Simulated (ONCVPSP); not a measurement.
**Pseudopotential generation for As**

- system: arsenic (As, Z = 33), core [Ar], reference valence 3d10 4s2 4p3, valence charge 15.
- method: ONCV potential, PBE, scalar-relativistic, made with ONCVPSP 4.0.1

The input:
```
# ATOM AND REFERENCE CONFIGURATION
# atsym  z   nc   nv     iexc    psfile
  As 33.00    5    3        4      upf
#
#   n    l    f
    1    0    2.00
    2    0    2.00
    2    1    6.00
    3    0    2.00
    3    1    6.00
    3    2   10.00
    4    0    2.00
    4    1    3.00
#
# PSEUDOPOTENTIAL AND OPTIMIZATION
# lmax
    2
#
#   l,   rc,      ep,       ncon, nbas, qcut
    0    1.35    0.00    3    7    4.70
    1    2.15    0.00    5    8    4.60
    2    0.70    0.00    4    8   18.30
#
# LOCAL POTENTIAL
# lloc, lpopt,  rc(5),   dvloc0
    4    1    0.45    0.00
#
# VANDERBILT-KLEINMAN-BYLANDER PROJECTORs
# l, nproj, debl
    0    3    2.60
    1    2    2.50
    2    1    1.70
#
# MODEL CORE CHARGE
# icmod, fcfact, rcfact
    3    2.00    1.70
#
# LOG DERIVATIVE ANALYSIS
# epsh1, epsh2, depsh
   -3.00    5.00    0.02
#
# OUTPUT GRID
# rlmax, drl
    6.00    0.01
#
# TEST CONFIGURATIONS
# ncnf
    4
# nvcnf
#   n    l    f
    3
    3    2   10.00
    4    0    2.00
    4    1    2.00
#
    3
    3    2   10.00
    4    0    2.00
    4    1    1.00
#
    3
    3    2   10.00
    4    0    2.00
    4    1    0.00
#
    3
    3    2   10.00
    4    0    1.00
    4    1    3.00
#
```

Command:
```bash
oncvpsp.x < As.dat > As.out
```

Log (extracts):
```
ONCVPSP  (Optimized Norm-Conservinng Vanderbilt PSeudopotential)
scalar-relativistic version 4.0.1

#   n    l    f        energy (Ha)
    1    0    2.00    -4.3068475E+02
    2    0    2.00    -5.4637418E+01
    2    1    6.00    -4.7908348E+01
    3    0    2.00    -6.9936029E+00
    3    1    6.00    -4.9125576E+00
    3    2   10.00    -1.4936966E+00
    4    0    2.00    -5.3265325E-01
    4    1    3.00    -1.9091332E-01

Reference configufation results
  iterations    23
  all-electron total energy (Ha)   -2.26080651D+03

Begin loop to  construct optimized pseudo wave functions
and semi-local pseudopoentials for all angular momenta

   Wellstate for l =  0  n =  6
     eigenvalue =   2.0673
     asymptotic potential =   2.5673
     half-point radius =  3.6873

   Wellstate for l =  0  n =  6
     eigenvalue =   4.6673
     asymptotic potential =   5.1673
     half-point radius =  2.5521

Calculating optimized projector #   1

 for l=   0

    Fraction of norm inside rc  0.200978
    Optimizing pswf for qcut=   4.70 a_B^-1,  ecut=  11.03 Ha
    Residual kinetic energy error=  3.59D-04 Ha

    Energy error per electron        Cutoff
         Ha          eV             Ha
         0.01000     0.27211        6.97
         0.00100     0.02721        9.81
         0.00010     0.00272       19.23
         0.00001     0.00027       81.37

Calculating optimized projector #   2

 for l=   0

    Fraction of norm inside rc  0.078576
    Optimizing pswf for qcut=   4.70 a_B^-1,  ecut=  11.03 Ha
    Residual kinetic energy error=  3.61D-03 Ha

    Energy error per electron        Cutoff
         Ha          eV             Ha
         0.01000     0.27211        8.54
         0.00100     0.02721       58.97
         0.00010     0.00272      112.59

Calculating optimized projector #   3

 for l=   0

    Fraction of norm inside rc  0.087645
    Optimizing pswf for qcut=   4.70 a_B^-1,  ecut=  11.03 Ha
    Residual kinetic energy error=  2.82D-02 Ha

    Energy error per electron        Cutoff
         Ha          eV             Ha
         0.01000     0.27211       12.96
         0.00100     0.02721      126.79
         0.00010     0.00272      199.59

   Wellstate for l =  1  n =  6
     eigenvalue =   2.3091
     asymptotic potential =   2.8091
     half-point radius =  3.8575

Calculating optimized projector #   1

 for l=   1

    Fraction of norm inside rc  0.414383
    Optimizing pswf for qcut=   4.59 a_B^-1,  ecut=  10.54 Ha
    Residual kinetic energy error=  1.94D-04 Ha

    Energy error per electron        Cutoff
         Ha          eV             Ha
         0.01000     0.27211        2.45
         0.00100     0.02721        7.91
         0.00010     0.00272       15.36
         0.00001     0.00027       36.97

Calculating optimized projector #   2

 for l=   1

    Fraction of norm inside rc  0.147420
    Optimizing pswf for qcut=   4.59 a_B^-1,  ecut=  10.54 Ha
    Residual kinetic energy error=  1.52D-03 Ha

    Energy error per electron        Cutoff
         Ha          eV             Ha
         0.01000     0.27211        7.47
         0.00100     0.02721       11.51
         0.00010     0.00272       26.68
         0.00001     0.00027       44.04

Calculating optimized projector #   1

 for l=   2

    Fraction of norm inside rc  0.614245
    Optimizing pswf for qcut=  18.31 a_B^-1,  ecut= 167.71 Ha
    Residual kinetic energy error=  6.09D-04 Ha

    Energy error per electron        Cutoff
         Ha          eV             Ha
         0.01000     0.27211      138.35
         0.00100     0.02721      161.64
         0.00010     0.00272      429.37
         0.00001     0.00027      525.77

Construct Vanderbilt / Kleinmman-Bylander projectors

B matrix Hermiticity error, ll=   0
   1   2   -1.5850E-04
   1   3   -4.0440E-04
   2   3   -1.5471E-04

  Orthonormal projector coefficients  5.4279E+02  1.9152E+01  2.2365E+00

B matrix Hermiticity error, ll=   1
   1   2   -1.2295E-04

  Orthonormal projector coefficients  1.0732E+01  6.8670E-01

Model core correction analysis
  based on d2Exc/dn_idn_j

d2excae - all-electron derivatives

   -3.593891D-02   -5.796840D-03   -2.811461D-03
   -5.796507D-03   -3.124703D-02   -2.436467D-02
   -2.811369D-03   -2.436428D-02   -2.496708D-02

d2excps - pseudofunction derivatives with no core correction

   -5.793410D-02   -6.088156D-03   -2.787302D-03
   -6.087688D-03   -3.248869D-02   -2.489655D-02
   -2.787224D-03   -2.489653D-02   -2.515762D-02

rms 2nd derivative error    7.349254E-03

rmatch, rhocmatch    0.6938   23.5588

Teter function model core charge with specified parameters

d2excps - pseudofunction derivatives with core correction

   -4.491667D-02   -5.222624D-03   -2.470441D-03
   -5.222325D-03   -3.119721D-02   -2.435727D-02
   -2.470365D-03   -2.435660D-02   -2.492939D-02

rms 2nd derivative error    3.009177E-03

Pseudoatom total energy -111.639143

Diagnostic tests using Vanderbilt-Kleinman-Bylander pseudopotentials
  1 or more projectors used as specified by nproj input data

   l    rcore       rmatch      e in        delta e   norm test  slope test

   0   1.3558365   1.3970026  -0.5326533  -0.0000440   0.9999484   1.0001977
   0   1.3558365   1.3970026   2.0673468   0.0007196   1.0002045   1.0002045
   0   1.3558365   1.3970026   4.6673468   0.0004356   1.0006397   1.0006397

   1   2.1619707   2.2276129  -0.1909133  -0.0000006   1.0000254   1.0000390
   1   2.1619707   2.2276129   2.3090867   0.0000277   1.0001558   1.0001558

   2   0.7021493   0.7234680  -1.4936966  -0.0000028   1.0000054   1.0000367

 Testing for bound ghosts
   n   l    E NL Schr. Eq   E Basis Diag.   E Cutoff

       0                       -5.447066    141.25  WARNING - GHOST(-)
   1   0       -0.532697       -0.509448    141.25

       1                       -3.492171     64.47  WARNING - GHOST(-)
   2   1       -0.190914       -0.186628     64.47

   3   2       -1.493699       -1.470319    522.88

 Testing for highly-localized positive-energy ghosts
       l    <radius>/rc     E Basis Diag.   E Cutoff

       0        0.711023       27.782107    141.25  WARNING - GHOST(+)

       0        0.971833       48.125381    141.25  WARNING - GHOST(+)

       0        0.469255      570.397661    141.25  WARNING - GHOST(+)

Test configuration 0

   n   l     f        eae           eps        diff
   1   0  2.0000 -430.68474654
   2   0  2.0000  -54.63741766
   2   1  6.0000  -47.90834793
   3   0  2.0000   -6.99360286
   3   1  6.0000   -4.91255763
   3   2 10.0000   -1.49369658   -1.49369935   -2.77D-06
   4   0  2.0000   -0.53265325   -0.53269724   -4.40D-05
   4   1  3.0000   -0.19091332   -0.19091390   -5.78D-07

    Total energies and differences
      AE_ref= -2.26080651D+03  AE_tst= -2.26080651D+03  dif=  0.00D+00
      PS_ref= -1.11639143D+02  PS_tst= -1.11639143D+02  dif=  1.42D-14
      PSP excitation error= -1.42D-14

Test configuration 1

   n   l     f        eae           eps        diff
   1   0  2.0000 -431.04793338
   2   0  2.0000  -54.99773572
   2   1  6.0000  -48.26903610
   3   0  2.0000   -7.35274464
   3   1  6.0000   -5.27167127
   3   2 10.0000   -1.85213267   -1.85014924    1.98D-03
   4   0  2.0000   -0.85830378   -0.85840059   -9.68D-05
   4   1  2.0000   -0.49022998   -0.49028124   -5.13D-05

    Total energies and differences
      AE_ref= -2.26080651D+03  AE_tst= -2.26047028D+03  dif=  3.36D-01
      PS_ref= -1.11639143D+02  PS_tst= -1.11302847D+02  dif=  3.36D-01
      PSP excitation error= -6.79D-05

Test configuration 2

   n   l     f        eae           eps        diff
   1   0  2.0000 -431.48242963
   2   0  2.0000  -55.42607330
   2   1  6.0000  -48.69813149
   3   0  2.0000   -7.77848885
   3   1  6.0000   -5.69728781
   3   2 10.0000   -2.27619489   -2.27058073    5.61D-03
   4   0  2.0000   -1.22918273   -1.22950018   -3.17D-04
   4   1  1.0000   -0.83306953   -0.83329853   -2.29D-04

    Total energies and differences
      AE_ref= -2.26080651D+03  AE_tst= -2.25981179D+03  dif=  9.95D-01
      PS_ref= -1.11639143D+02  PS_tst= -1.10644139D+02  dif=  9.95D-01
      PSP excitation error= -2.88D-04

Test configuration 3

   n   l     f        eae           eps        diff
   1   0  2.0000 -431.97662462
   2   0  2.0000  -55.91023323
   2   1  6.0000  -49.18349980
   3   0  2.0000   -8.25834629
   3   1  6.0000   -6.17686237
   3   2 10.0000   -2.75313011   -2.74228800    1.08D-02
   4   0  2.0000   -1.63281311   -1.63377055   -9.57D-04

    Total energies and differences
      AE_ref= -2.26080651D+03  AE_tst= -2.25879371D+03  dif=  2.01D+00
      PS_ref= -1.11639143D+02  PS_tst= -1.09625469D+02  dif=  2.01D+00
      PSP excitation error= -8.77D-04

Test configuration 4

   n   l     f        eae           eps        diff
   1   0  2.0000 -431.11162291
   2   0  2.0000  -55.05927492
   2   1  6.0000  -48.33045542
   3   0  2.0000   -7.41571731
   3   1  6.0000   -5.33436056
   3   2 10.0000   -1.91318813   -1.91044410    2.74D-03
   4   0  1.0000   -0.89156643   -0.89178736   -2.21D-04
   4   1  3.0000   -0.51681430   -0.51688254   -6.82D-05

    Total energies and differences
      AE_ref= -2.26080651D+03  AE_tst= -2.26009884D+03  dif=  7.08D-01
      PS_ref= -1.11639143D+02  PS_tst= -1.10931289D+02  dif=  7.08D-01
      PSP excitation error= -1.92D-04
```

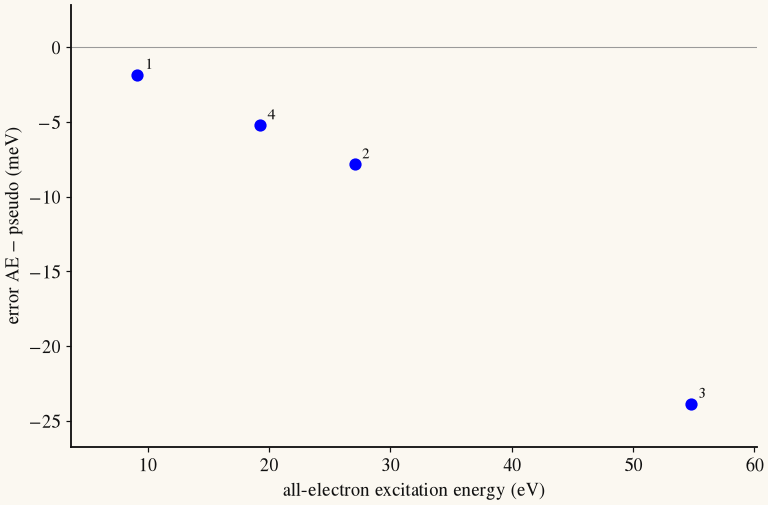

Fig. 1: Errors, all-electron minus pseudo, of the energies of valence configurations relative to the unpolarised reference 3d10 4s2 4p3. Points: 1 = 3d10 4s2 4p2; 2 = 3d10 4s2 4p1; 3 = 3d10 4s2 4p0; 4 = 3d10 4s1 4p3.

- Worst configuration: 3d10 4s2 4p0 (charge +3): the error is -24 meV on an all-electron energy of +54.77 eV relative to the reference, or 0.044 %.
- Configurations within 10 meV and within 50 meV: 3 and 4 of 4.
- Errors in meV: 3d10 4s2 4p2: -1.8; 3d10 4s2 4p1: -7.8; 3d10 4s2 4p0: -24; 3d10 4s1 4p3: -5.2. The potential isn't sound: its ghost test gives GHOST(-) flagged for s at -148.2 eV, p at -95.0 eV; no localised positive-energy state flagged (flags above 300 eV left out).

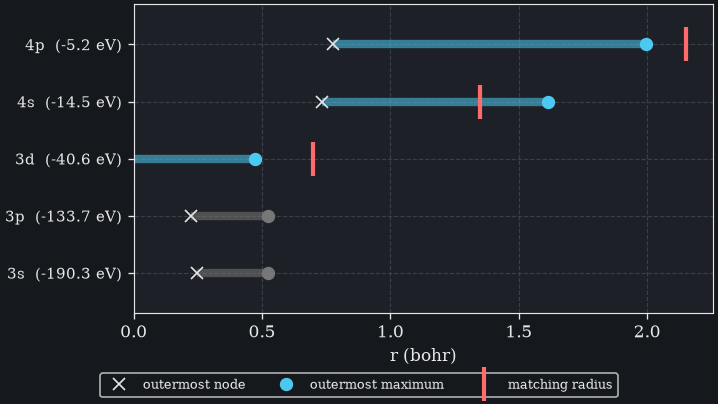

Fig. 2: Outer shells of the all-electron reference atom: each bar runs from the outermost node (or the nucleus) to the outermost maximum of u(r); the tick is the radius chosen for the pseudo-wave. Shells without a tick have no pseudo-wave of their own. Levels, nodes and maxima are from ld1.x, scalar-relativistic.

- Radii against the shells: 3d: 0.70 bohr, outside the maximum; 4s: 1.35 bohr, between node and maximum; 4p: 2.15 bohr, outside the maximum.

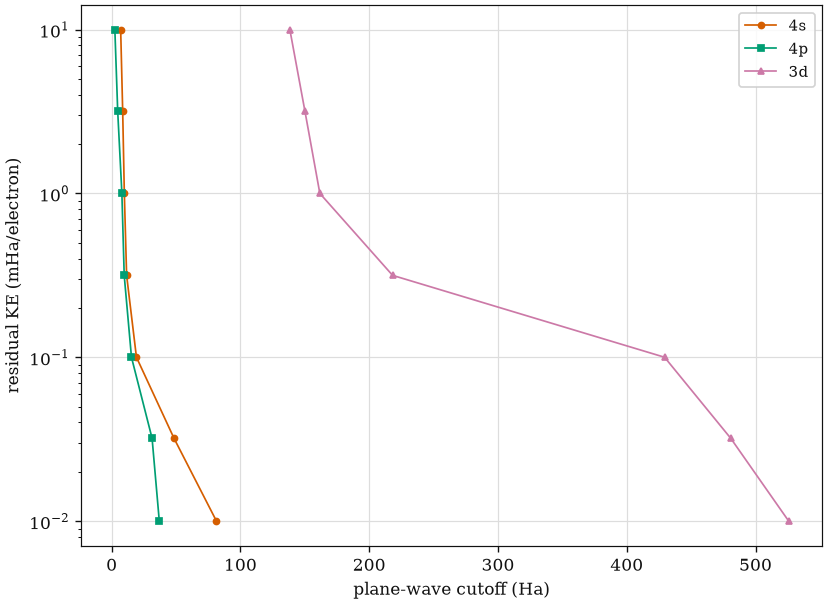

Fig. 3: Residual kinetic energy of the pseudo-waves (the first of each channel, and further valence shells) beyond the plane-wave cutoff, as the generator prints it.

- Cutoffs for the occupied states: 162 Ha for 1 mHa and 429 Ha for 0.1 mHa per electron. The first is set by 3d.
- Cutoffs for 1 mHa per electron: 3d: 162 Ha; 4s: 9.8 Ha; 4p: 7.9 Ha.
- Hardest wave at 1 mHa per electron: 3d, with rc = 0.70 bohr and qcut = 18.3 1/bohr. The optimisation minimises, but can't always remove, the kinetic energy above qcut²/2 = 167.4 Ha, and a larger rc would as a rule soften the wave at some cost in transferability.

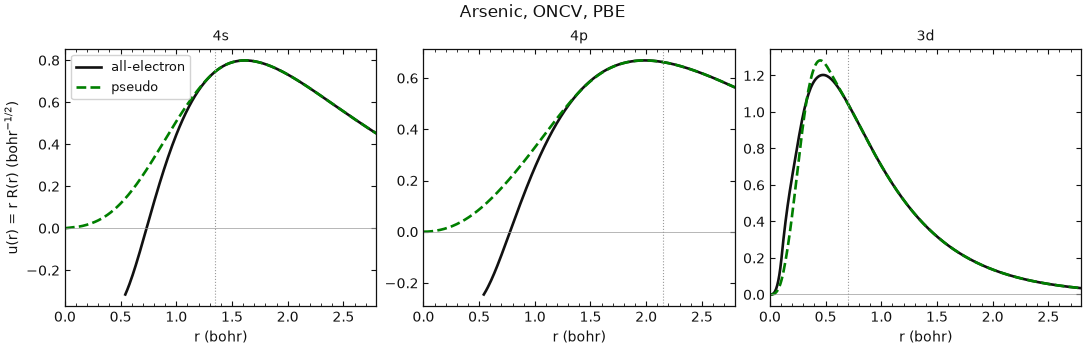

Fig. 4: Partial waves u(r) = r R(r), all-electron (solid) and pseudo (dashed). Dotted lines mark the matching radii. The innermost oscillations of some all-electron curves aren't drawn. Pseudo-waves: 4s has no node; 4p has no node; 3d has no node.

Summary:

- outcome: generated, with a ghost state
- cutoffs needed: 162 Ha and 429 Ha (the cutoffs at which the residual kinetic energy of the hardest occupied pseudo-wave falls to 1 and 0.1 mHa per electron)
- ghost test: GHOST(-) flagged for s at -148.2 eV, p at -95.0 eV; no localised positive-energy state flagged (flags above 300 eV left out)
- largest excitation error: -24 meV (all-electron minus pseudo) for 3d10 4s2 4p0, out of 4 test configurations
- rms error of d²Exc/dni dnj: 7.35 mHa without and 3.01 mHa with the model core
- range over which the phases arctan(r R′/R) at the test radius agree within 0.05 rad (a looser test near the poles than one of phase shifts): s: over the whole range computed; p: over the whole range computed; d: over the whole range computed; f: not judged, local potential alone
- hardware: 1 CPU thread, shared host
- wall time: 5.2 s

Remarks:

The potential has a bound ghost state, so it can't be used as it stands.
